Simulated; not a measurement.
## Slab bands of bismuthene, 3 layers

Wanted: the bands of bismuthene, 3 layers, and its levels against the vacuum.

Method: plane-wave DFT, PBE-D3(BJ), built-in PAW, in the first sound run; inputs show where later runs differ.

**1. The structure**

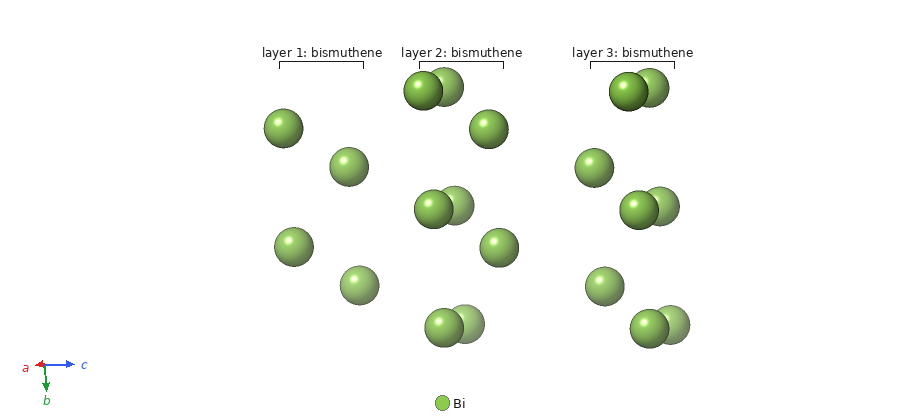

The starting structure, seen from the side, with the c axis across the page (bismuth green). 1×2×1 cells are drawn. Some periodic images of atoms are drawn too.

The cell holds 6 atoms: 6 Bi. Its edges and angles: a = 4.340 Å, b = 4.340 Å, c = 29.220 Å, α = 90.0°, β = 90.0°, γ = 120.0°. Regions: layer 1: bismuthene, 2 atoms (2 Bi); layer 2: bismuthene, 2 atoms (2 Bi); layer 3: bismuthene, 2 atoms (2 Bi). Vacuum lies along c.

**2. Relaxing the slab**

The structure is relaxed first, because levels and dipoles at a surface follow the positions of the outer atoms.

File input.yaml:

```yaml
crystal:
  lattice:
    - [4.34, 0.0, 0.0]
    - [-2.17, 3.7585502524, 0.0]
    - [0.0, 0.0, 29.22]
  atoms:
    - { symbol: Bi, position: [0.6666666667, 0.3333333333, 0.3080082136] }
    - { symbol: Bi, position: [0.3333333333, 0.6666666667, 0.3675564682] }
    - { symbol: Bi, position: [0.0, 0.0, 0.4702258727] }
    - { symbol: Bi, position: [0.6666666667, 0.3333333333, 0.5297741273] }
    - { symbol: Bi, position: [0.3333333333, 0.6666666667, 0.6324435318] }
    - { symbol: Bi, position: [0.0, 0.0, 0.6919917864] }
kpoints:
  mp_grid: { grid: [12, 12, 1] }
hamiltonian:
  xc: pbe
  dispersion: d3bj
scf:
  occupations: { method: fermi_dirac, width: 0.1 }
  convergence: { dr2_threshold: 1.0e-08 }
efield:
  axis: 3
  dipole_correction: true
  ramp_position: 0.97
  ramp_width: 0.06
relax:
  f_tol: 0.01
  max_steps: 60
output:
  write_potential: true
  write_density: true
  volumetric_format: npy
```

On the command line:

```
dft run input.yaml --threads 4 --pin off --max-ram 6144MiB --backend cpu --events-out ev --progress --plain --runs-dir out
```

Numbers of over 12 decimals in the logs are rounded to 6 here.

What it wrote:

```text
Engine: dft, aarch64-unknown-linux-gnu
Pseudopotentials: kind: paw
Pseudopotential: Bi, paw, valence charge 15, recommended cutoff 420 eV (normal), Bi.paw
Functional definition: PBE
  parameter kappa = 0.804
  parameter beta = 0.066725
  exchange = pbe_x(kappa = kappa, mu = beta*pi^2/3)
  correlation = pbe_c(beta = beta)
Crystal: 6 atoms, lattice volume = 476.640 Å³
Basis set: ecut = 420 eV, 9379 PW (Γ), exchange–correlation on 60×60×400 points (8 copies of the dense FFT grid, shifted against one another)
Bands: 54, of which v1, the nominal top of the filled ones, is band 45 counted from 1 (44 counted from 0)
Symmetry: 6 space group operations
k-points: 19 of 144 (time reversal used)
Non-local potential: Bi, projectors of the file, l = 0: 2, l = 1: 2, l = 2: 2, l = 3: 2
PAW form: soft (Blöchl's): semilocal exchange-correlation on the pseudo side does not see the compensation charge
PAW one-centre angular grid: Bi, 590 points (default); XC on 64 Gauss nodes
Initial density: superposition of atomic densities (neutral atoms: chi_scale 0, normalization atom), corrected by the library's trained network
Initial wavefunctions: pseudopotential atomic-orbital guess
Functional: x = pbe(κ = 0.804, μ = 0.219515), c = pbe(β = 0.066725)
SCF iter   1: F=—  HF=-74380.936886 eV  |F-HF|=—  |Δ(HF+E_count)|=         —  Δρ=1.10e-3  dr2=6.39e-2  ethr=1.77e-3  p=-0.000 e·Å  D=-1.58e-14 V/Å  ΔV_dip=0.00 eV  dr2_dipole=1.15e-8  V_vac-E_F(+/−)=4.00/4.00 eV  ⟨swp⟩=9.3  Hψ=4436  notcnv=0
efield: sawtooth ramp at fractional position 0.9700 (set: `efield.ramp_position`, or a place that a band, a saddle search or an elastic batch's reference lends), width 0.0600; the density the first Hamiltonian is built on has a dipole p = -0.000 e·Å; the dipole correction subtracts the counter field D = -1.58e-14 V/Å, which shifts the + side's vacuum level by +0.00 eV against the − side's; the planar-averaged density in the ramp window peaks in size at 1.2e-5 e/Å³
preconditioner: auto → LDOS  [metal: Δε(μ)=0.087 eV  Ē_g=7.704 eV  σ=0.100 eV  W_gap=0.21  n_scr=84 (ndim 8)  ℏωp=9.3 eV  f_vac=0.495  D(μ)=0.99/eV (n_scr^D=4)  β→1.0]
SCF iter   2: F=—  HF=-74380.954044 eV  |F-HF|=—  |Δ(HF+E_count)|=   1.72e-2  Δρ=1.69e-3  dr2=2.14e-1  ethr=7.10e-5  p=0.000 e·Å  D=1.72e-6 V/Å  ΔV_dip=-0.00 eV  dr2_dipole=6.28e-8  V_vac-E_F(+/−)=3.66/3.66 eV  ⟨swp⟩=2.7  Hψ=2165  notcnv=0
SCF iter   3: F=—  HF=-74380.937846 eV  |F-HF|=—  |Δ(HF+E_count)|=   1.62e-2  Δρ=5.41e-4  dr2=1.56e-2  ethr=7.10e-5  p=0.000 e·Å  D=1.76e-6 V/Å  ΔV_dip=-0.00 eV  dr2_dipole=4.88e-10  V_vac-E_F(+/−)=3.83/3.83 eV  ⟨swp⟩=3.0  Hψ=2072  notcnv=0
SCF iter   4: F=—  HF=-74380.936179 eV  |F-HF|=—  |Δ(HF+E_count)|=   1.67e-3  Δρ=9.68e-5  dr2=1.47e-4  ethr=1.74e-5  p=0.000 e·Å  D=1.49e-6 V/Å  ΔV_dip=-0.00 eV  dr2_dipole=1.70e-9  V_vac-E_F(+/−)=3.81/3.81 eV  ⟨swp⟩=1.8  Hψ=1092  notcnv=0
SCF iter   5: F=—  HF=-74380.936180 eV  |F-HF|=—  |Δ(HF+E_count)|=   1.18e-6  Δρ=2.14e-5  dr2=2.92e-6  ethr=1.63e-7  p=-0.000 e·Å  D=-1.19e-6 V/Å  ΔV_dip=0.00 eV  dr2_dipole=9.60e-10  V_vac-E_F(+/−)=3.80/3.80 eV  ⟨swp⟩=2.1  Hψ=1834  notcnv=0
SCF iter   6: F=—  HF=-74380.936292 eV  |F-HF|=—  |Δ(HF+E_count)|=   1.12e-4  Δρ=4.67e-6  dr2=9.19e-8  ethr=3.24e-9  p=0.000 e·Å  D=1.07e-6 V/Å  ΔV_dip=-0.00 eV  dr2_dipole=6.87e-10  V_vac-E_F(+/−)=3.80/3.80 eV  ⟨swp⟩=2.0  Hψ=1908  notcnv=0
SCF iter   7: F=—  HF=-74380.936292 eV  |F-HF|=—  |Δ(HF+E_count)|=   1.44e-7  Δρ=1.56e-6  dr2=2.29e-8  ethr=1.11e-11  p=-0.000 e·Å  D=-1.85e-6 V/Å  ΔV_dip=0.00 eV  dr2_dipole=1.53e-9  V_vac-E_F(+/−)=3.80/3.80 eV  ⟨swp⟩=10.3  Hψ=7906  notcnv=0
SCF iter   8: F=—  HF=-74380.936292 eV  |F-HF|=—  |Δ(HF+E_count)|=   1.27e-8  Δρ=5.83e-7  dr2=1.22e-8  ethr=1.11e-11  p=0.000 e·Å  D=1.95e-6 V/Å  ΔV_dip=-0.00 eV  dr2_dipole=1.36e-9  V_vac-E_F(+/−)=3.80/3.80 eV  ⟨swp⟩=9.2  Hψ=6808  notcnv=0
SCF iter   9: F=-74380.936292 eV  HF=-74380.936292 eV  |F-HF|=3.20e-10  |Δ(HF+E_count)|=  3.35e-10  Δρ=2.20e-7  dr2=1.00e-9  ethr=1.11e-11  p=-0.000 e·Å  D=-4.37e-7 V/Å  ΔV_dip=0.00 eV  dr2_dipole=4.22e-11  V_vac-E_F(+/−)=3.80/3.80 eV  ⟨swp⟩=8.9  Hψ=6005  notcnv=0
SCF 1 converged in 9 iterations: F = -74380.936292 eV  dr2 = 1.00e-9
  greatest PAW one-centre occupation: 0.987 electrons in one spin orbital (limit 2), on the Bi atom at site 2 (counted from 0), in its partial waves of l = 2
relax step   1: F+E_penalty+E_count = -74380.93629229 eV  Δ(F+E_penalty+E_count) = +0.000e0 eV  max|allowed force component| = 2.026e-1 eV/Å  Δτ_max = 0.0000 Å  (9 SCF iters, accepted)
Initial density: handed on by an earlier stage of this run
Initial wavefunctions: those handed on with the density
iter 1 solved again at ethr=8.46e-5 eV; its pass at ethr=3.10e-3 eV (dr2=7.61e-2 eV) is discarded
SCF iter   1: F=—  HF=-74381.015739 eV  |F-HF|=—  |Δ(HF+E_count)|=         —  Δρ=4.15e-3  dr2=7.78e-2  ethr=8.46e-5  p=-0.000 e·Å  D=-4.37e-7 V/Å  ΔV_dip=0.00 eV  dr2_dipole=9.96e-12  V_vac-E_F(+/−)=3.77/3.77 eV  ⟨swp⟩=1.4  Hψ=4214  notcnv=0
efield: sawtooth ramp at fractional position 0.9700 (set: `efield.ramp_position`, or a place that a band, a saddle search or an elastic batch's reference lends), width 0.0600; the density the first Hamiltonian is built on has a dipole p = -0.000 e·Å; the dipole correction subtracts the counter field D = -4.37e-7 V/Å, which shifts the + side's vacuum level by +0.00 eV against the − side's; the planar-averaged density in the ramp window peaks in size at 7.0e-7 e/Å³
preconditioner: auto → LDOS  [metal: Δε(μ)=0.057 eV  Ē_g=7.818 eV  σ=0.100 eV  W_gap=0.14  n_scr=84 (ndim 8)  ℏωp=9.3 eV  f_vac=0.510  D(μ)=1.01/eV (n_scr^D=4)  β→1.0]
SCF iter   2: F=—  HF=-74381.025290 eV  |F-HF|=—  |Δ(HF+E_count)|=   9.55e-3  Δρ=1.54e-3  dr2=1.32e-1  ethr=8.46e-5  p=0.000 e·Å  D=4.68e-7 V/Å  ΔV_dip=-0.00 eV  dr2_dipole=1.60e-11  V_vac-E_F(+/−)=3.68/3.68 eV  ⟨swp⟩=2.0  Hψ=1351  notcnv=0
SCF iter   3: F=—  HF=-74381.015859 eV  |F-HF|=—  |Δ(HF+E_count)|=   9.43e-3  Δρ=9.33e-4  dr2=4.04e-2  ethr=8.46e-5  p=-0.000 e·Å  D=-8.80e-8 V/Å  ΔV_dip=0.00 eV  dr2_dipole=7.74e-13  V_vac-E_F(+/−)=3.84/3.84 eV  ⟨swp⟩=2.0  Hψ=1318  notcnv=0
SCF iter   4: F=—  HF=-74381.012523 eV  |F-HF|=—  |Δ(HF+E_count)|=   3.34e-3  Δρ=2.84e-4  dr2=2.94e-3  ethr=4.48e-5  p=-0.000 e·Å  D=-1.71e-7 V/Å  ΔV_dip=0.00 eV  dr2_dipole=3.56e-11  V_vac-E_F(+/−)=3.81/3.81 eV  ⟨swp⟩=1.3  Hψ=1035  notcnv=0
[...]
SCF iter   4: F=—  HF=-74381.074442 eV  |F-HF|=—  |Δ(HF+E_count)|=   3.02e-3  Δρ=2.58e-4  dr2=2.39e-3  ethr=4.19e-5  p=-0.000 e·Å  D=-3.49e-7 V/Å  ΔV_dip=0.00 eV  dr2_dipole=8.39e-11  V_vac-E_F(+/−)=3.80/3.80 eV  ⟨swp⟩=1.3  Hψ=1038  notcnv=0
SCF iter   5: F=—  HF=-74381.074246 eV  |F-HF|=—  |Δ(HF+E_count)|=   1.96e-4  Δρ=4.86e-5  dr2=7.81e-5  ethr=2.66e-6  p=0.000 e·Å  D=5.34e-7 V/Å  ΔV_dip=-0.00 eV  dr2_dipole=5.96e-11  V_vac-E_F(+/−)=3.79/3.79 eV  ⟨swp⟩=1.7  Hψ=1078  notcnv=0
SCF iter   6: F=—  HF=-74381.074231 eV  |F-HF|=—  |Δ(HF+E_count)|=   1.47e-5  Δρ=1.03e-5  dr2=9.90e-7  ethr=8.68e-8  p=-0.000 e·Å  D=-7.37e-7 V/Å  ΔV_dip=0.00 eV  dr2_dipole=1.28e-10  V_vac-E_F(+/−)=3.79/3.79 eV  ⟨swp⟩=2.0  Hψ=1265  notcnv=0
SCF iter   7: F=—  HF=-74381.074299 eV  |F-HF|=—  |Δ(HF+E_count)|=   6.81e-5  Δρ=2.41e-6  dr2=5.04e-8  ethr=1.10e-9  p=0.000 e·Å  D=8.01e-7 V/Å  ΔV_dip=-0.00 eV  dr2_dipole=1.65e-10  V_vac-E_F(+/−)=3.79/3.79 eV  ⟨swp⟩=2.9  Hψ=1907  notcnv=0
SCF iter   8: F=—  HF=-74381.074299 eV  |F-HF|=—  |Δ(HF+E_count)|=   3.36e-8  Δρ=7.61e-7  dr2=1.36e-8  ethr=1.11e-11  p=-0.000 e·Å  D=-1.83e-6 V/Å  ΔV_dip=0.00 eV  dr2_dipole=9.00e-10  V_vac-E_F(+/−)=3.79/3.79 eV  ⟨swp⟩=10.1  Hψ=7646  notcnv=0
SCF iter   9: F=-74381.074299 eV  HF=-74381.074299 eV  |F-HF|=4.86e-9  |Δ(HF+E_count)|=  3.20e-10  Δρ=3.51e-7  dr2=5.22e-9  ethr=1.11e-11  p=0.000 e·Å  D=1.21e-6 V/Å  ΔV_dip=-0.00 eV  dr2_dipole=3.86e-10  V_vac-E_F(+/−)=3.79/3.79 eV  ⟨swp⟩=9.0  Hψ=6575  notcnv=0
SCF 3 converged in 9 iterations: F = -74381.074299 eV  dr2 = 5.22e-9
  greatest PAW one-centre occupation: 0.987 electrons in one spin orbital (limit 2), on the Bi atom at site 3 (counted from 0), in its partial waves of l = 2
relax step   3: F+E_penalty+E_count = -74381.07429935 eV  Δ(F+E_penalty+E_count) = -6.193e-2 eV  max|allowed force component| = 1.065e-1 eV/Å  Δτ_max = 0.1945 Å  (9 SCF iters, accepted)
[...]
relax step   4: F+E_penalty+E_count = -74381.09256923 eV  Δ(F+E_penalty+E_count) = -1.827e-2 eV  max|allowed force component| = 4.462e-2 eV/Å  Δτ_max = 0.1941 Å  (9 SCF iters, accepted)
SCF iter   1: F=—  HF=-74381.093706 eV  |F-HF|=—  |Δ(HF+E_count)|=         —  Δρ=8.15e-4  dr2=2.95e-3  ethr=3.24e-5  p=-0.000 e·Å  D=-1.02e-6 V/Å  ΔV_dip=0.00 eV  dr2_dipole=3.64e-10  V_vac-E_F(+/−)=3.80/3.80 eV  ⟨swp⟩=4.4  Hψ=2638  notcnv=0
efield: sawtooth ramp at fractional position 0.9700 (set: `efield.ramp_position`, or a place that a band, a saddle search or an elastic batch's reference lends), width 0.0600; the density the first Hamiltonian is built on has a dipole p = -0.000 e·Å; the dipole correction subtracts the counter field D = -1.02e-6 V/Å, which shifts the + side's vacuum level by +0.00 eV against the − side's; the planar-averaged density in the ramp window peaks in size at 2.0e-6 e/Å³
preconditioner: auto → LDOS  [metal: Δε(μ)=0.083 eV  Ē_g=19.416 eV  σ=0.100 eV  W_gap=0.20  n_scr=84 (ndim 8)  ℏωp=16.1 eV  f_vac=0.530  D(μ)=1.07/eV (n_scr^D=4)  β→1.0]
SCF iter   2: F=—  HF=-74381.094065 eV  |F-HF|=—  |Δ(HF+E_count)|=   3.59e-4  Δρ=2.84e-4  dr2=4.34e-3  ethr=3.27e-6  p=0.000 e·Å  D=2.98e-6 V/Å  ΔV_dip=-0.00 eV  dr2_dipole=2.15e-9  V_vac-E_F(+/−)=3.82/3.82 eV  ⟨swp⟩=2.5  Hψ=1689  notcnv=0
SCF iter   3: F=—  HF=-74381.093748 eV  |F-HF|=—  |Δ(HF+E_count)|=   3.17e-4  Δρ=1.68e-4  dr2=1.37e-3  ethr=3.27e-6  p=-0.000 e·Å  D=-1.96e-6 V/Å  ΔV_dip=0.00 eV  dr2_dipole=9.58e-10  V_vac-E_F(+/−)=3.79/3.79 eV  ⟨swp⟩=2.0  Hψ=1176  notcnv=0
SCF iter   4: F=—  HF=-74381.093640 eV  |F-HF|=—  |Δ(HF+E_count)|=   1.09e-4  Δρ=5.43e-5  dr2=9.64e-5  ethr=1.52e-6  p=-0.000 e·Å  D=-2.76e-7 V/Å  ΔV_dip=0.00 eV  dr2_dipole=1.85e-11  V_vac-E_F(+/−)=3.79/3.79 eV  ⟨swp⟩=1.1  Hψ=1027  notcnv=0
SCF iter   5: F=—  HF=-74381.093623 eV  |F-HF|=—  |Δ(HF+E_count)|=   1.63e-5  Δρ=1.06e-5  dr2=3.47e-6  ethr=1.07e-7  p=-0.000 e·Å  D=-2.69e-7 V/Å  ΔV_dip=0.00 eV  dr2_dipole=1.33e-11  V_vac-E_F(+/−)=3.79/3.79 eV  ⟨swp⟩=1.7  Hψ=1080  notcnv=0
SCF iter   6: F=—  HF=-74381.093704 eV  |F-HF|=—  |Δ(HF+E_count)|=   8.04e-5  Δρ=2.13e-6  dr2=2.97e-8  ethr=3.86e-9  p=0.000 e·Å  D=1.51e-7 V/Å  ΔV_dip=-0.00 eV  dr2_dipole=4.09e-12  V_vac-E_F(+/−)=3.79/3.79 eV  ⟨swp⟩=2.0  Hψ=1309  notcnv=0
SCF iter   7: F=-74381.093704 eV  HF=-74381.093704 eV  |F-HF|=7.86e-10  |Δ(HF+E_count)|=   2.00e-8  Δρ=4.75e-7  dr2=3.62e-9  ethr=1.11e-11  p=-0.000 e·Å  D=-3.25e-7 V/Å  ΔV_dip=0.00 eV  dr2_dipole=2.20e-11  V_vac-E_F(+/−)=3.79/3.79 eV  ⟨swp⟩=10.1  Hψ=7672  notcnv=0
SCF 5 converged in 7 iterations: F = -74381.093704 eV  dr2 = 3.62e-9
relax step   5: F+E_penalty+E_count = -74381.09370378 eV  Δ(F+E_penalty+E_count) = -1.135e-3 eV  max|allowed force component| = 4.167e-3 eV/Å  Δτ_max = 0.0389 Å  (7 SCF iters, accepted)
NSCF: frozen V_eff on 19 k-points
the band table was solved once a step of the walk had ended and its energy, with any forces and stress, was formed, with the checks that follow a solve (4693 applications of the Hamiltonian). They found nothing against the state; the energy, forces and stress were not computed again (output.eigenvalues in the input reference)
SCF converged after 7 iterations
Free energy (F): -74381.093704 eV
Harris-Foulkes:  -74381.093704 eV  (|F-HF|=7.86e-10)
Internal energy: -74381.056953 eV  (E = F + TS)
E sigma→0 (E₀):  -74381.075328 eV
Entropy (-TS):   -0.036751 eV (-6.125 meV/atom)
Fermi energy:    2.305346 eV
Dipole field:    D = 0.000004 V/Å  (p = 0.000010 e·Å, saw-weighted, corrected)
Work function:   Φ+ = 3.7921 eV   Φ− = 3.7923 eV
Levels:          The Fermi level and band energies are counted from a zero that moves with the ramp; work functions are not
--- Per-component energies (eV) ---
  E_band       = -1336.496400
  E_kinetic    = 1816.211890
  E_local      = -81672.784466  (includes V_loc(G=0)·N_el)
  E_nonlocal   = 3356.051298
  E_hartree    = 38872.248107
  E_xc         = -906.598141
  E_vxc        = -864.096618  (∫ρ·V_xc dr)
  E_paw        = -63979.368230  (= ΣΔE_a)
  E_vpaw       = -1716.384978  (= ΣTr[D̂ρ^β])
  E_aug_tail   = -0.002610  (compensation charges beyond the density's cutoff)
  E_efield     = 0.000000  (sawtooth field / dipole correction)
  E_vefield    = 0.000000  (∫n·V_field dr)
  E_ewald      = 28135.416985
  E_disp       = -2.231785  (pairwise vdW)
  E_smearing   = -0.036751  (= −TS)
  E_closure    = -0.000000  (closes the sum)
  Σ components = -74381.093704   (vs F -74381.093704, Δ=0.00e0)
--- Forces (eV/Å), atoms counted from 1 ---
  atom   1  Bi     0.00000000    -0.00000000     0.00086645
  atom   2  Bi     0.00000000     0.00000000     0.00255613
  atom   3  Bi     0.00000000    -0.00000000     0.00416493
  atom   4  Bi     0.00000000     0.00000000    -0.00416749
  atom   5  Bi     0.00000000    -0.00000000    -0.00256686
  atom   6  Bi     0.00000000     0.00000000    -0.00085468
  max |Σ_I F_I| component: 1.53e-6 eV/Å
--- Band table (eV; the first three rows and the last of 19) ---
  k-point 0: bands = [... 41 lower, 1.7125, 1.8975, 1.9087, 1.9087, 2.1236, 3.6475, 3.6475, 3.7474, ... 5 higher]
  k-point 1: bands = [... 41 lower, 1.5624, 1.7715, 1.8385, 2.3498, 2.7370, 3.3299, 3.6516, 3.7610, ... 5 higher]
  k-point 2: bands = [... 41 lower, 1.2143, 1.3584, 1.6018, 1.9528, 2.7723, 3.5616, 3.8061, 3.9398, ... 5 higher]
  k-point 18: bands = [... 41 lower, -0.6063, 0.3294, 0.3294, 0.3851, 3.1076, 3.1076, 3.2299, 4.7958, ... 5 higher]
--- Relaxed structure (5 steps of the walk, 5 accepted, 0 SCFs on fresh bases) ---
  F+E_penalty+E_count = -74381.09370378 eV   max|allowed force component| = 4.167e-3 eV/Å
  atoms:
    - { symbol: Bi, position: [0.666667, 0.333333, 0.325822] }
    - { symbol: Bi, position: [0.333333, 0.666667, 0.384644] }
    - { symbol: Bi, position: [0, 0, 0.470762] }
    - { symbol: Bi, position: [0.666667, 0.333333, 0.529238] }
    - { symbol: Bi, position: [0.333333, 0.666667, 0.615356] }
    - { symbol: Bi, position: [0, 0, 0.674178] }
```

The job ended after 76 s (4 threads of Arm Neoverse V2, shared host; peak memory 1 GiB).

Relaxation path:

```csv
step,energy less that of the first step (eV),largest force component (eV/Å)
1,0.0000,0.2026
2,-0.0761,0.2253
3,-0.1380,0.1065
4,-0.1563,0.0446
5,-0.1574,0.0042
```

Forces are held to the 6 operations that the run works with; a distortion that breaks them can't arise in this run.

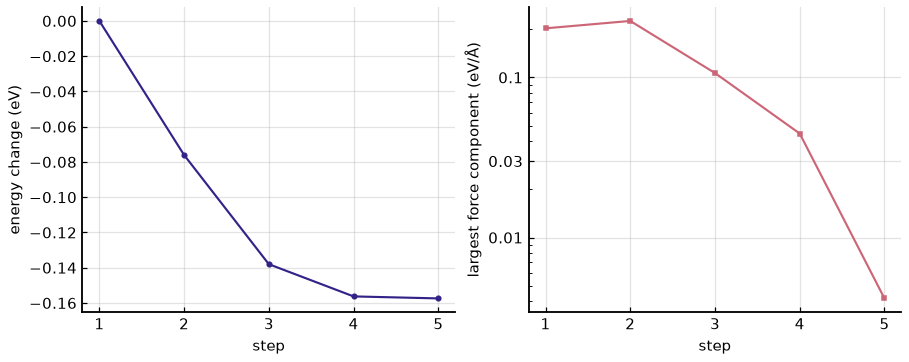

Energy and largest force along the relaxation.

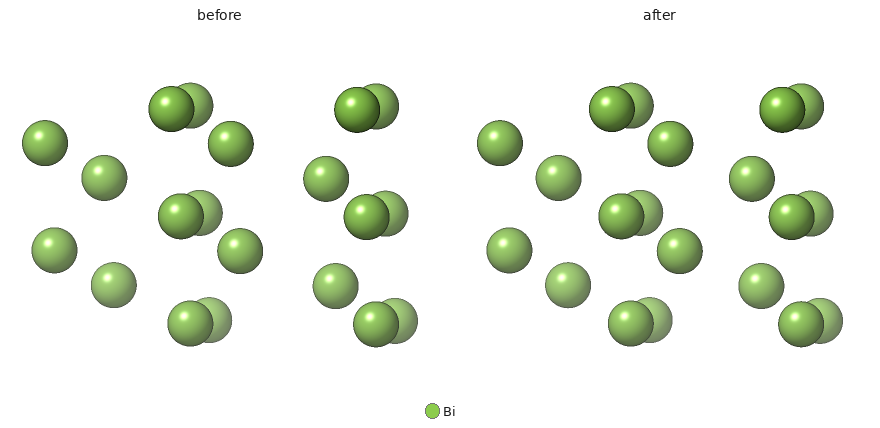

Before and after, at one scale.

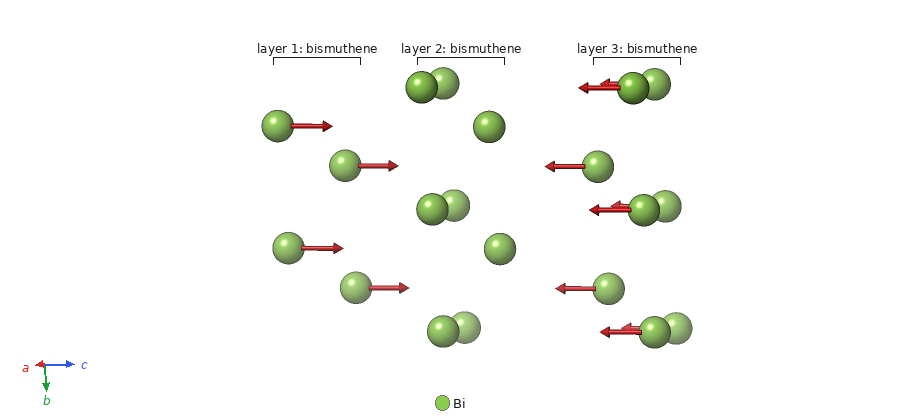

Displacements in the relaxation, exaggerated; the longest in the cell stands for 0.52 Å. 1×2×1 cells are drawn. Some periodic images of atoms are drawn too.

The atoms that moved most (Å):

```csv
atom,dx,dy,dz,length
Bi6,0.000,0.000,-0.521,0.521
Bi1,0.000,0.000,0.521,0.521
Bi5,0.000,0.000,-0.499,0.499
Bi2,0.000,0.000,0.499,0.499
Bi3,0.000,0.000,0.016,0.016
Bi4,0.000,0.000,-0.016,0.016
```

The relaxed structure:

```xyz
6
Lattice="4.3400 0.0000 0.0000 -2.1700 3.7586 0.0000 0.0000 0.0000 29.2200" Properties=species:S:1:pos:R:3
Bi    2.1700    1.2529    9.5205
Bi    0.0000    2.5057   11.2393
Bi    0.0000    0.0000   13.7557
Bi    2.1700    1.2529   15.4643
Bi    0.0000    2.5057   17.9807
Bi    0.0000    0.0000   19.6995
```

This step gave:

```
energy at zero smearing   : -74381.0753 eV
work function, upper face : 3.792 eV
```

The relaxation took 5 steps and lowered the energy by 0.16 eV; the largest force on the free atoms ends at 0.0042 eV/Å.

The work function of the upper face is 3.79 eV.

(Continued in part 2 of 3.)

[Logs are printed without paths, hosts, clocks, repeated set-up lines and the standing remarks that a program may print on its own settings, such as how far it seeks lower states.]

[Hosts, paths, dates, database ids (printed as entryN), source tags and the programs' standing remarks are cut or masked in the printed files.]

[Maps of the electrostatic potential energy from the program leave out the sawtooth potential of an applied field or a dipole correction, so their vacuum need not be flat; planar profiles and work functions include it.]
